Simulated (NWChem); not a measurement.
# Single-point calculation of CH6ClNSi

- system: CH6ClNSi, SMILES C[SiH](N)Cl
- method: HF/6-31G*, RHF (NWChem 7.3.0)

A bond length was changed on purpose from its optimised value.

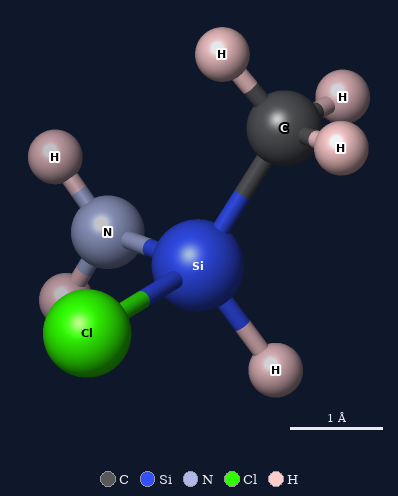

Fig. 1: The structure (ball-and-stick view, seen at a tilt). Bond lengths as drawn: Cl–Si 2.39 Å, C–H 1.09 Å, C–Si 1.85 Å, H–N 1.01 Å, H–Si 1.48 Å and N–Si 1.71 Å.

**Input file**
```
echo
start ch6clnsi
memory total 2200 mb
charge 0

geometry units angstroms noautosym nocenter noautoz
  C    -1.021887    1.073549   -0.155457
  Si   -0.153187   -0.524351    0.200743
  N     1.103213   -0.265951    1.324943
  Cl    0.594900   -1.392500   -1.900800
  H    -1.817587    0.922749   -0.887457
  H    -1.457087    1.482949    0.759143
  H    -0.324487    1.807549   -0.567257
  H    -1.034087   -1.576251    0.756743
  H     1.749913    0.495849    1.191743
  H     1.565113   -1.055451    1.747943
end

basis spherical bse
  * library 6-31G*
end

scf
  nopen 0
  rhf
  thresh 1e-08
  maxiter 80
  noprint "final vectors analysis"
end

task scf energy
```

Run on 1 thread of AMD EPYC (Zen 3), 64 GiB of memory available, shared host.

Launched with:
```bash
nwchem ch6clnsi.nw > ch6clnsi.out
```

**Log**
```
============================== echo of input deck ==============================
echo
start ch6clnsi
memory total 2200 mb
charge 0

geometry units angstroms noautosym nocenter noautoz
  C    -1.021887    1.073549   -0.155457
  Si   -0.153187   -0.524351    0.200743
  N     1.103213   -0.265951    1.324943
  Cl    0.594900   -1.392500   -1.900800
  H    -1.817587    0.922749   -0.887457
  H    -1.457087    1.482949    0.759143
  H    -0.324487    1.807549   -0.567257
  H    -1.034087   -1.576251    0.756743
  H     1.749913    0.495849    1.191743
  H     1.565113   -1.055451    1.747943
end

basis spherical bse
  * library 6-31G*
end

scf
  nopen 0
  rhf
  thresh 1e-08
  maxiter 80
  noprint "final vectors analysis"
end

task scf energy
================================================================================

             Northwest Computational Chemistry Package (NWChem) 7.3.0
             --------------------------------------------------------

           Job information
           ---------------

    nwchem branch   = 7.3.0
    use scalapack   = T
    input           = ch6clnsi.nw
    prefix          = ch6clnsi.
    data base       = ./ch6clnsi.db
    status          = startup
    nproc           =        1

           Memory information
           ------------------

    heap     =     72089594 doubles =      550.0 Mbytes
    stack    =     72089599 doubles =      550.0 Mbytes
    global   =    144179200 doubles =     1100.0 Mbytes (distinct from heap & stack)
    total    =    288358393 doubles =     2200.0 Mbytes
    verify   = yes
    hardfail = no

           Directory information
           ---------------------

  0 permanent = .
  0 scratch   = .

                                NWChem Input Module
                                -------------------

 Scaling coordinates for geometry "geometry" by  1.889725989
 (inverse scale =  0.529177249)

                             Geometry "geometry" -> ""
                             -------------------------

 Output coordinates in angstroms (scale by  1.889725989 to convert to a.u.)

  No.       Tag          Charge          X              Y              Z
 ---- ---------------- ---------- -------------- -------------- --------------
    1 C                    6.0000    -1.02188700     1.07354900    -0.15545700
    2 Si                  14.0000    -0.15318700    -0.52435100     0.20074300
    3 N                    7.0000     1.10321300    -0.26595100     1.32494300
    4 Cl                  17.0000     0.59490000    -1.39250000    -1.90080000
    5 H                    1.0000    -1.81758700     0.92274900    -0.88745700
    6 H                    1.0000    -1.45708700     1.48294900     0.75914300
    7 H                    1.0000    -0.32448700     1.80754900    -0.56725700
    8 H                    1.0000    -1.03408700    -1.57625100     0.75674300
    9 H                    1.0000     1.74991300     0.49584900     1.19174300
   10 H                    1.0000     1.56511300    -1.05545100     1.74794300

      Atomic Mass
      -----------

      C                 12.000000
      Si                27.976930
      N                 14.003070
      Cl                34.968850
      H                  1.007825

 Effective nuclear repulsion energy (a.u.)     210.2888335793

            Nuclear Dipole moment (a.u.)
            ----------------------------
        X                 Y               Z
 ---------------- ---------------- ----------------
    15.5744205095   -46.0268899429   -34.3183329108

            XYZ format geometry
            -------------------
    10
 geometry
 C                    -1.02188700     1.07354900    -0.15545700
 Si                   -0.15318700    -0.52435100     0.20074300
 N                     1.10321300    -0.26595100     1.32494300
 Cl                    0.59490000    -1.39250000    -1.90080000
 H                    -1.81758700     0.92274900    -0.88745700
 H                    -1.45708700     1.48294900     0.75914300
 H                    -0.32448700     1.80754900    -0.56725700
 H                    -1.03408700    -1.57625100     0.75674300
 H                     1.74991300     0.49584900     1.19174300
 H                     1.56511300    -1.05545100     1.74794300

 ==============================================================================
                                internuclear distances
 ------------------------------------------------------------------------------
       center one      |      center two      | atomic units |  angstroms
 ------------------------------------------------------------------------------
    2 Si               |   1 C                |     3.50227  |     1.85332
    3 N                |   2 Si               |     3.22315  |     1.70562
    5 H                |   1 C                |     2.06292  |     1.09165
    6 H                |   1 C                |     2.06448  |     1.09247
    7 H                |   1 C                |     2.06552  |     1.09302
    8 H                |   2 Si               |     2.79757  |     1.48041
    9 H                |   3 N                |     1.90507  |     1.00812
   10 H                |   3 N                |     1.90440  |     1.00777
 ------------------------------------------------------------------------------
                         number of included internuclear distances:          8
 ==============================================================================

 ==============================================================================
                                 internuclear angles
 ------------------------------------------------------------------------------
        center 1       |       center 2       |       center 3       |  degrees
 ------------------------------------------------------------------------------
    2 Si               |   1 C                |   5 H                |   110.57
    2 Si               |   1 C                |   6 H                |   110.42
    2 Si               |   1 C                |   7 H                |   110.63
    5 H                |   1 C                |   6 H                |   108.83
    5 H                |   1 C                |   7 H                |   107.77
    6 H                |   1 C                |   7 H                |   108.54
    1 C                |   2 Si               |   3 N                |   109.96
    1 C                |   2 Si               |   8 H                |   113.95
    3 N                |   2 Si               |   8 H                |   107.36
    2 Si               |   3 N                |   9 H                |   120.00
    2 Si               |   3 N                |  10 H                |   119.71
    9 H                |   3 N                |  10 H                |   110.70
 ------------------------------------------------------------------------------
                            number of included internuclear angles:         12
 ==============================================================================

 Summary of "ao basis" -> "" (spherical)
 ------------------------------------------------------------------------------
       Tag                 Description            Shells   Functions and Types
 ---------------- ------------------------------  ------  ---------------------
 *                           6-31G*                   on all atoms

                      Basis "ao basis" -> "ao basis" (spherical)
                      -----
  [basis functions not shown]

 Summary of "ao basis" -> "ao basis" (spherical)
 ------------------------------------------------------------------------------
       Tag                 Description            Shells   Functions and Types
 ---------------- ------------------------------  ------  ---------------------
 C                           6-31G*                  6       14   3s2p1d
 Si                          6-31G*                  8       18   4s3p1d
 N                           6-31G*                  6       14   3s2p1d
 Cl                          6-31G*                  8       18   4s3p1d
 H                           6-31G*                  2        2   2s

                                 NWChem SCF Module
                                 -----------------

  ao basis        = "ao basis"
  functions       =    76
  atoms           =    10
  closed shells   =    25
  open shells     =     0
  charge          =   0.00
  wavefunction    = RHF
  input vectors   = atomic
  output vectors  = ./ch6clnsi.movecs
  use symmetry    = F
  symmetry adapt  = F

 Summary of "ao basis" -> "ao basis" (spherical)
 ------------------------------------------------------------------------------
       Tag                 Description            Shells   Functions and Types
 ---------------- ------------------------------  ------  ---------------------
 C                           6-31G*                  6       14   3s2p1d
 Si                          6-31G*                  8       18   4s3p1d
 N                           6-31G*                  6       14   3s2p1d
 Cl                          6-31G*                  8       18   4s3p1d
 H                           6-31G*                  2        2   2s

 Forming initial guess at       0.1s

      Superposition of Atomic Density Guess
      -------------------------------------

 Sum of atomic energies:        -843.21127758

      Non-variational initial energy
      ------------------------------

 Total energy =    -844.794087
 1-e energy   =   -1580.990409
 2-e energy   =     525.907488
 HOMO         =      -0.368686
 LUMO         =       0.028431

 Starting SCF solution at       0.5s

 ----------------------------------------------
         Quadratically convergent ROHF

 Convergence threshold     :          1.000E-08
 Maximum no. of iterations :           80
 Final Fock-matrix accuracy:          1.000E-10
 ----------------------------------------------

              iter       energy          gnorm     gmax       time
             ----- ------------------- --------- --------- --------
                 1     -844.2158023653  8.77D-01  1.86D-01      1.3
                 2     -844.2711034861  3.37D-01  6.49D-02      2.2
                 3     -844.2795638120  2.01D-02  7.02D-03      4.3
                 4     -844.2796146809  1.57D-04  4.06D-05      7.7
                 5     -844.2796146841  8.69D-09  2.82D-09     14.3

       Final RHF  results
       ------------------

         Total SCF energy =   -844.279614684110
      One-electron energy =  -1584.314921410454
      Two-electron energy =    529.746473146994
 Nuclear repulsion energy =    210.288833579349

        Time for solution =     13.8s

             Final eigenvalues
             -----------------

              1
    1 -104.7700
    2  -68.8332
    3  -15.5688
    4  -11.2272
    5  -10.5068
    6   -7.9748
    7   -7.9728
    8   -7.9727
    9   -6.1857
   10   -4.2920
   11   -4.2913
   12   -4.2907
   13   -1.1674
   14   -1.0253
   15   -0.9687
   16   -0.7172
   17   -0.6870
   18   -0.5914
   19   -0.5842
   20   -0.5494
   21   -0.4922
   22   -0.4862
   23   -0.4272
   24   -0.4160
   25   -0.4127
   26    0.1381
   27    0.1616
   28    0.1868
   29    0.2457
   30    0.2521
   31    0.2599
   32    0.2928
   33    0.3052
   34    0.3054
   35    0.3751

 center of mass
 --------------
 x =   0.36551810 y =  -1.03664503 z =  -0.81839678

 moments of inertia (a.u.)
 ------------------
         761.661376588793         133.990059365034          18.940663137961
         133.990059365034         687.689892613952        -203.256392746527
          18.940663137961        -203.256392746527         440.076511817958

  Mulliken analysis of the total density
  --------------------------------------

    Atom       Charge   Shell Charges
 -----------   ------   -------------------------------------------------------
    1 C    6     6.80   2.00  0.64  2.08  0.73  1.33  0.03
    2 Si  14    12.88   2.00  2.00  5.98  0.88  1.56  0.07  0.14  0.26
    3 N    7     8.04   2.00  0.75  2.49  0.89  1.89  0.02
    4 Cl  17    17.55   2.00  2.00  5.98  1.34  3.54  0.66  2.03  0.01
    5 H    1     0.79   0.51  0.28
    6 H    1     0.80   0.51  0.28
    7 H    1     0.80   0.51  0.29
    8 H    1     1.12   0.50  0.62
    9 H    1     0.61   0.49  0.12
   10 H    1     0.61   0.49  0.12

       Multipole analysis of the density wrt the origin
       ------------------------------------------------

     L   x y z        total         open         nuclear
     -   - - -        -----         ----         -------
     0   0 0 0     -0.000000      0.000000     50.000000

     1   1 0 0     -0.046936      0.000000     15.574421
     1   0 1 0      0.827274      0.000000    -46.026890
     1   0 0 1      1.413625      0.000000    -34.318333

     2   2 0 0    -27.261369      0.000000    118.713346
     2   1 1 0      0.691039      0.000000    -89.894515
     2   1 0 1      3.431542      0.000000    -13.353149
     2   0 2 0    -31.055667      0.000000    194.214380
     2   0 1 1     -4.576645      0.000000    131.736142
     2   0 0 2    -35.260550      0.000000    289.802771

 Task  times  cpu:       14.2s     wall:       14.2s
 Total times  cpu:       14.3s     wall:       14.3s
```

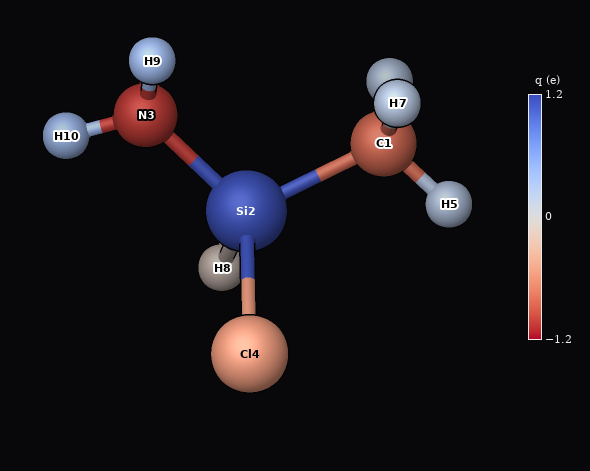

Fig. 2: Mulliken charges, as the colour of each atom (ball-and-stick view, seen on its broad side; atoms are numbered from 1 in the order of the input; Mulliken charges depend strongly on the basis). By element: C −0.80, Si +1.12, N −1.04, Cl −0.55 and H −0.12 to +0.39 e.

**Summary**

```json
{"quantity": "outcome", "value": "converged"}
{"quantity": "total energy", "value": "−844.279615 hartree"}
{"quantity": "basis functions", "value": "76"}
{"quantity": "dipole moment", "value": "4.16 D"}
{"quantity": "wall time", "value": "15 s"}
{"quantity": "peak memory", "value": "0.098 GiB"}
```
